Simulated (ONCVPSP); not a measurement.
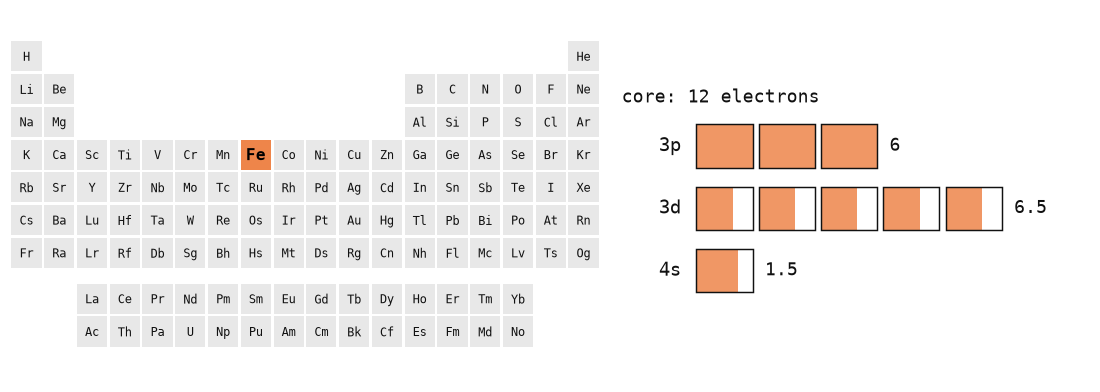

Left, the place of iron in the periodic table; right, the valence shells of the reference configuration: a box for each of the 2l + 1 orbitals, shaded by the share of the shell that is filled, with the electron count at the right.

# Fe: pseudopotential generation

Iron (Fe, Z = 26), core [Ne] 3s2, reference valence 3p6 3d6.5 4s1.5, valence charge 14. Computed at this level: ONCV potential, PBE, scalar-relativistic, made with ONCVPSP 4.0.1.

**Results in brief**

- outcome: generated, with a ghost state
- cutoffs needed: 102 Ha and 235 Ha (the cutoffs at which the residual kinetic energy of the hardest occupied pseudo-wave falls to 1 and 0.1 mHa per electron)
- ghost test: GHOST(-) flagged for s at -92.6 eV, f at -69.0 eV; GHOST(+) flagged for s at 177.6 eV (flags above 300 eV left out)
- configuration tests: 2 of 4 tests not solved
- rms error of d²Exc/dni dnj: 3.70 mHa without and 1.64 mHa with the model core
- largest excitation error among the tests solved: -17 meV (all-electron minus pseudo) for 3p6 3d6 4s2
- range over which the phases arctan(r R′/R) at the test radius agree within 0.05 rad (a looser test near the poles than one of phase shifts): p: over the whole range computed; d: up to about 2.3 Ha; f: from about -2.4 Ha upwards; s: not judged, the stored energies step over a narrow level
- hardware: 1 CPU thread, shared host
- wall time: 4.8 s

**Notes**

The potential has a bound ghost state, so it can't be used as it stands. Warnings of the program, in the generation or the tests: psatom: WARNING lschvkbb convergence error n,l,iter= 1 0 35; psatom: WARNING lschvkbb convergence error n,l,iter= 1 0 51.

**The input**
```
# ATOM AND REFERENCE CONFIGURATION
# atsym  z   nc   nv     iexc    psfile
  Fe 26.00    4    3        4      upf
#
#   n    l    f
    1    0    2.00
    2    0    2.00
    2    1    6.00
    3    0    2.00
    3    1    6.00
    3    2    6.50
    4    0    1.50
#
# PSEUDOPOTENTIAL AND OPTIMIZATION
# lmax
    3
#
#   l,   rc,      ep,       ncon, nbas, qcut
    0    2.00    0.00    4    9    3.80
    1    0.75    0.00    5    8    9.50
    2    1.35    0.00    4    9   12.70
    3    1.90    0.29    3    8    5.10
#
# LOCAL POTENTIAL
# lloc, lpopt,  rc(5),   dvloc0
    4    5    0.55    0.00
#
# VANDERBILT-KLEINMAN-BYLANDER PROJECTORs
# l, nproj, debl
    0    3    0.50
    1    2    2.80
    2    1    0.50
    3    2    2.40
#
# MODEL CORE CHARGE
# icmod, fcfact, rcfact
    3    2.00    1.80
#
# LOG DERIVATIVE ANALYSIS
# epsh1, epsh2, depsh
   -4.00    5.00    0.02
#
# OUTPUT GRID
# rlmax, drl
    6.00    0.01
#
# TEST CONFIGURATIONS
# ncnf
    4
# nvcnf
#   n    l    f
    3
    3    1    6.00
    3    2    6.00
    4    0    2.00
#
    3
    3    1    6.00
    3    2    6.00
    4    0    1.00
#
    3
    3    1    6.00
    3    2    6.00
    4    0    0.00
#
    3
    3    1    6.00
    3    2    6.00
    4    0    1.50
#
```

Run as:
```bash
oncvpsp.x < Fe.dat > Fe.out
```

**Log (extracts)**
```
ONCVPSP  (Optimized Norm-Conservinng Vanderbilt PSeudopotential)
scalar-relativistic version 4.0.1

#   n    l    f        energy (Ha)
    1    0    2.00    -2.5711565E+02
    2    0    2.00    -3.0022406E+01
    2    1    6.00    -2.5566842E+01
    3    0    2.00    -3.3643723E+00
    3    1    6.00    -2.1186578E+00
    3    2    6.50    -2.0143594E-01
    4    0    1.50    -1.7417484E-01

Reference configufation results
  iterations    35
  all-electron total energy (Ha)   -1.27247649D+03

Begin loop to  construct optimized pseudo wave functions
and semi-local pseudopoentials for all angular momenta

   Wellstate for l =  0  n =  5
     eigenvalue =   0.3258
     asymptotic potential =   0.8258
     half-point radius =  6.4351

   Wellstate for l =  0  n =  6
     eigenvalue =   0.8258
     asymptotic potential =   1.3258
     half-point radius =  6.7750

Calculating optimized projector #   1

 for l=   0

    Fraction of norm inside rc  0.178450
    Optimizing pswf for qcut=   3.79 a_B^-1,  ecut=   7.19 Ha
    Residual kinetic energy error=  2.02D-05 Ha

    Energy error per electron        Cutoff
         Ha          eV             Ha
         0.01000     0.27211        2.62
         0.00100     0.02721        4.42
         0.00010     0.00272        5.78
         0.00001     0.00027       25.08

Calculating optimized projector #   2

 for l=   0

    Fraction of norm inside rc  0.128204
    Optimizing pswf for qcut=   3.79 a_B^-1,  ecut=   7.19 Ha
    Residual kinetic energy error=  2.16D-04 Ha

    Energy error per electron        Cutoff
         Ha          eV             Ha
         0.01000     0.27211        3.57
         0.00100     0.02721        5.78
         0.00010     0.00272        7.92
         0.00001     0.00027       48.84

Calculating optimized projector #   3

 for l=   0

    Fraction of norm inside rc  0.104097
    Optimizing pswf for qcut=   3.79 a_B^-1,  ecut=   7.19 Ha
    Residual kinetic energy error=  8.18D-04 Ha

    Energy error per electron        Cutoff
         Ha          eV             Ha
         0.01000     0.27211        4.53
         0.00100     0.02721        6.95
         0.00010     0.00272        9.76
         0.00001     0.00027       66.71

   Wellstate for l =  1  n =  4
     eigenvalue =   0.6813
     asymptotic potential =   1.1813
     half-point radius =  2.3652

Calculating optimized projector #   1

 for l=   1

    Fraction of norm inside rc  0.418911
    Optimizing pswf for qcut=   9.50 a_B^-1,  ecut=  45.15 Ha
    Residual kinetic energy error=  4.87D-03 Ha

    Energy error per electron        Cutoff
         Ha          eV             Ha
         0.01000     0.27211       25.98
         0.00100     0.02721      102.28
         0.00010     0.00272      235.09
         0.00001     0.00027      288.49

Calculating optimized projector #   2

 for l=   1

    Fraction of norm inside rc  0.055804
    Optimizing pswf for qcut=   9.50 a_B^-1,  ecut=  45.15 Ha
    Residual kinetic energy error=  1.90D-03 Ha

    Energy error per electron        Cutoff
         Ha          eV             Ha
         0.01000     0.27211       21.08
         0.00100     0.02721      109.39
         0.00010     0.00272      396.90
         0.00001     0.00027      464.46

Calculating optimized projector #   1

 for l=   2

    Fraction of norm inside rc  0.689715
    Optimizing pswf for qcut=  12.71 a_B^-1,  ecut=  80.76 Ha
    Residual kinetic energy error=  1.34D-06 Ha

    Energy error per electron        Cutoff
         Ha          eV             Ha
         0.01000     0.27211       47.57
         0.00100     0.02721       57.48
         0.00010     0.00272       65.60
         0.00001     0.00027       72.28

   Wellstate for l =  3  n =  4
     eigenvalue =   0.2900
     asymptotic potential =   0.7900
     half-point radius =  9.8470

   Wellstate for l =  3  n =  5
     eigenvalue =   2.6900
     asymptotic potential =   3.1900
     half-point radius =  3.3664

Calculating optimized projector #   1

 for l=   3

    Fraction of norm inside rc  0.001172
    Optimizing pswf for qcut=   5.10 a_B^-1,  ecut=  13.01 Ha
    Residual kinetic energy error=  8.54D-07 Ha

    Energy error per electron        Cutoff
         Ha          eV             Ha
         0.01000     0.27211        0.78
         0.00100     0.02721        1.61
         0.00010     0.00272        4.43
         0.00001     0.00027        8.82

Calculating optimized projector #   2

 for l=   3

    Fraction of norm inside rc  0.297086
    Optimizing pswf for qcut=   5.10 a_B^-1,  ecut=  13.01 Ha
    Residual kinetic energy error=  8.64D-03 Ha

    Energy error per electron        Cutoff
         Ha          eV             Ha
         0.01000     0.27211       12.69
         0.00100     0.02721       21.95
         0.00010     0.00272       71.94
         0.00001     0.00027      102.30

Construct Vanderbilt / Kleinmman-Bylander projectors

B matrix Hermiticity error, ll=   0
   1   2    1.2907E-05
   1   3   -2.6078E-05
   2   3    1.2256E-05

  Orthonormal projector coefficients -2.9295E+01  2.3583E+01  3.6084E+00

B matrix Hermiticity error, ll=   1
   1   2    3.8651E-04

  Orthonormal projector coefficients  7.9542E+01  1.1804E+01

B matrix Hermiticity error, ll=   3
   1   2    5.3205E-06

  Orthonormal projector coefficients -1.5632E+01 -4.0195E+00

Model core correction analysis
  based on d2Exc/dn_idn_j

d2excae - all-electron derivatives

   -3.758766D-02   -2.668579D-02   -2.202636D-03
   -2.668606D-02   -2.414425D-02   -7.778691D-03
   -2.202179D-03   -7.776291D-03   -3.254458D-02

d2excps - pseudofunction derivatives with no core correction

   -4.371481D-02   -3.260647D-02   -1.742044D-03
   -3.260692D-02   -2.804286D-02   -7.820294D-03
   -1.741541D-03   -7.817772D-03   -3.278180D-02

rms 2nd derivative error    3.701897E-03

rmatch, rhocmatch    0.4400   33.1416

Teter function model core charge with specified parameters

d2excps - pseudofunction derivatives with core correction

   -3.868084D-02   -2.970188D-02   -1.742928D-03
   -2.970215D-02   -2.619330D-02   -7.820694D-03
   -1.742425D-03   -7.818171D-03   -3.278135D-02

rms 2nd derivative error    1.635356E-03

Pseudoatom total energy  -88.738293

Diagnostic tests using Vanderbilt-Kleinman-Bylander pseudopotentials
  1 or more projectors used as specified by nproj input data

   l    rcore       rmatch      e in        delta e   norm test  slope test

   0   2.0104599   2.0715018  -0.1741748  -0.0000002   1.0000148   1.0000121
run_diag: lschvkbbe ERROR   2   1   0  60  3.25825168E-01  2.43242651E-01
   0   2.0104599   2.0715018   0.3258252  -0.0825825   0.0366605   0.0543888
run_diag: lschvkbbe ERROR   3   1   0  60  8.25825160E-01  6.93242644E-01
   0   2.0104599   2.0715018   0.8258252  -0.1325825   0.0757882   0.0990558

   1   0.7537487   0.7766341  -2.1186578  -0.0000441   1.0001724   1.0003280
   1   0.7537487   0.7766341   0.6813422   0.0000711   1.0004866   1.0004866

   2   1.3546549   1.3957852  -0.2014359  -0.0000016   0.9999997   1.0000065

   3   1.9050816   1.9629240   0.2900000  -0.0001524   0.9999021   0.9999021
   3   1.9050816   1.9629240   2.6900000   0.0000988   1.0000041   1.0000041

 Testing for bound ghosts
   n   l    E NL Schr. Eq   E Basis Diag.   E Cutoff

       0                       -3.402430    110.04  WARNING - GHOST(-)
   1   0       -0.174175       -0.157360    110.04

   2   1       -2.118702       -2.094941    530.24

   3   2       -0.201438       -0.193879    187.67

       3                       -2.534370    105.75  WARNING - GHOST(-)

 Testing for highly-localized positive-energy ghosts
       l    <radius>/rc     E Basis Diag.   E Cutoff

       0        0.338084        6.526121    110.04  WARNING - GHOST(+)

       0        0.422644       35.282753    110.04  WARNING - GHOST(+)

Test configuration 0

   n   l     f        eae           eps        diff
   1   0  2.0000 -257.11565437
   2   0  2.0000  -30.02240611
   2   1  6.0000  -25.56684227
   3   0  2.0000   -3.36437233
   3   1  6.0000   -2.11865780   -2.11870189   -4.41D-05
   3   2  6.5000   -0.20143594   -0.20143759   -1.65D-06
   4   0  1.5000   -0.17417484   -0.17417500   -1.63D-07

    Total energies and differences
      AE_ref= -1.27247649D+03  AE_tst= -1.27247649D+03  dif=  0.00D+00
      PS_ref= -8.87382928D+01  PS_tst= -8.87382928D+01  dif=  4.26D-14
      PSP excitation error= -4.26D-14

Test configuration 1

   n   l     f        eae           eps        diff
   1   0  2.0000 -257.20572988
   2   0  2.0000  -30.12438750
   2   1  6.0000  -25.66770032
   3   0  2.0000   -3.45509099
   3   1  6.0000   -2.20653441   -2.21043099   -3.90D-03
   3   2  6.0000   -0.27580115   -0.27797172   -2.17D-03
   4   0  2.0000   -0.19448241   -0.19387377    6.09D-04

    Total energies and differences
      AE_ref= -1.27247649D+03  AE_tst= -1.27244976D+03  dif=  2.67D-02
      PS_ref= -8.87382928D+01  PS_tst= -8.87109537D+01  dif=  2.73D-02
      PSP excitation error= -6.08D-04

Test configuration 2

psatom: WARNING lschvkbb convergence error n,l,iter=   1   0  51
ea(ii),et,emin,emax -4.353419E-01 -4.427109E-01 -4.427109E-01 -4.427109E-01
run_config: WARNING for fully non-local PS atom, stg. 1
 WARNING no output for configuration 3

Test configuration 3

psatom: WARNING lschvkbb convergence error n,l,iter=   1   0  35
ea(ii),et,emin,emax -5.091568E-01 -5.239008E-01 -5.239008E-01 -5.239008E-01
run_config: WARNING for fully non-local PS atom, stg. 1
 WARNING no output for configuration 4

Test configuration 4

   n   l     f        eae           eps        diff
   1   0  2.0000 -257.35609578
   2   0  2.0000  -30.27170490
   2   1  6.0000  -25.81527339
   3   0  2.0000   -3.60461330
   3   1  6.0000   -2.35632189   -2.35888433   -2.56D-03
   3   2  6.0000   -0.42432605   -0.42568186   -1.36D-03
   4   0  1.5000   -0.31936599   -0.31868296    6.83D-04

    Total energies and differences
      AE_ref= -1.27247649D+03  AE_tst= -1.27232172D+03  dif=  1.55D-01
      PS_ref= -8.87382928D+01  PS_tst= -8.85832312D+01  dif=  1.55D-01
      PSP excitation error= -2.94D-04
```

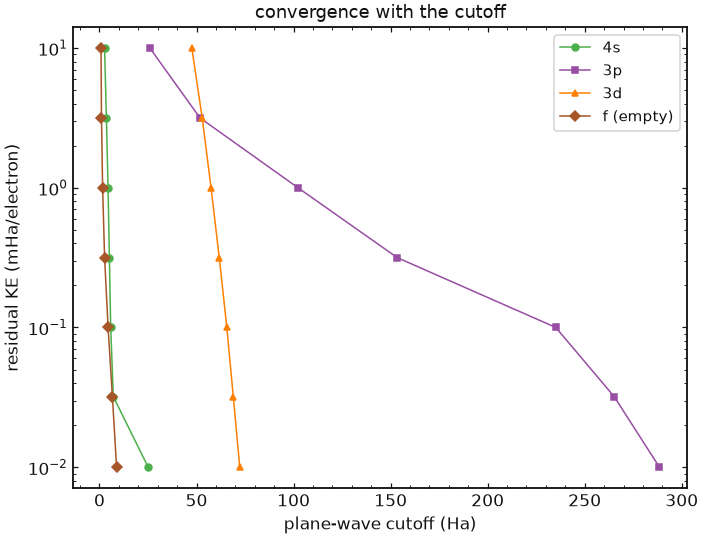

Residual kinetic energy of the pseudo-waves (the first of each channel, and further valence shells) beyond the plane-wave cutoff, as the generator prints it.

- Cutoffs for 1 mHa per electron: 3p: 102 Ha; 3d: 57 Ha; 4s: 4.4 Ha; f (empty): 1.6 Ha.
- Cutoffs for the occupied states: 102 Ha for 1 mHa and 235 Ha for 0.1 mHa per electron. The first is set by 3p.
- Hardest wave at 1 mHa per electron: 3p, with rc = 0.75 bohr and qcut = 9.5 1/bohr. The optimisation minimises, but can't always remove, the kinetic energy above qcut²/2 = 45.1 Ha, and a larger rc would as a rule soften the wave at some cost in transferability. The potential isn't sound: its ghost test gives GHOST(-) flagged for s at -92.6 eV, f at -69.0 eV; GHOST(+) flagged for s at 177.6 eV (flags above 300 eV left out).

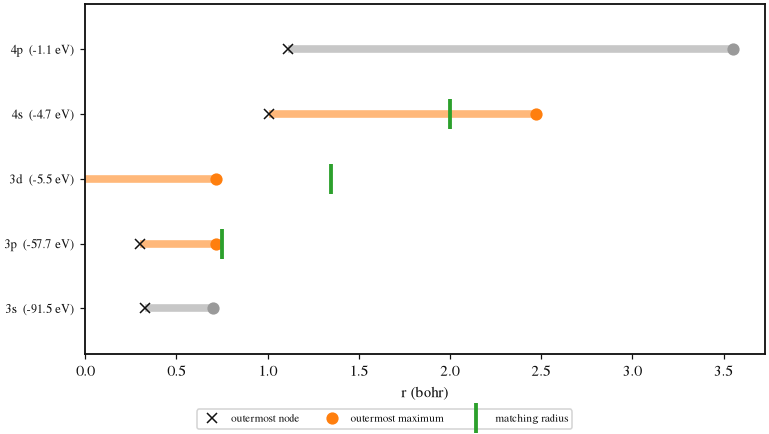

Outer shells of the all-electron reference atom: each bar runs from the outermost node (or the nucleus) to the outermost maximum of u(r); the tick is the radius chosen for the pseudo-wave. Shells without a tick have no pseudo-wave of their own. Levels, nodes and maxima are from ld1.x, scalar-relativistic.

- Radii against the shells: 3p: 0.75 bohr, outside the maximum; 3d: 1.35 bohr, outside the maximum; 4s: 2.00 bohr, between node and maximum.

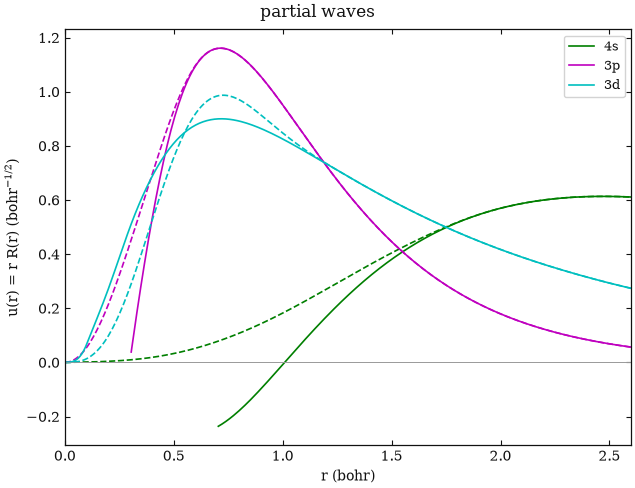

Partial waves u(r) = r R(r), all-electron (solid) and pseudo (dashed). The innermost oscillations of some all-electron curves aren't drawn. Reference configuration 3p6 3d6.5 4s1.5.

- Matching radii: 4s at 2.00 bohr; 3p at 0.75 bohr; 3d at 1.35 bohr. The curves merge smoothly, so the plot gives these only roughly.
- Nodes of the pseudo-waves: 4s has no node; 3p has no node; 3d has no node.
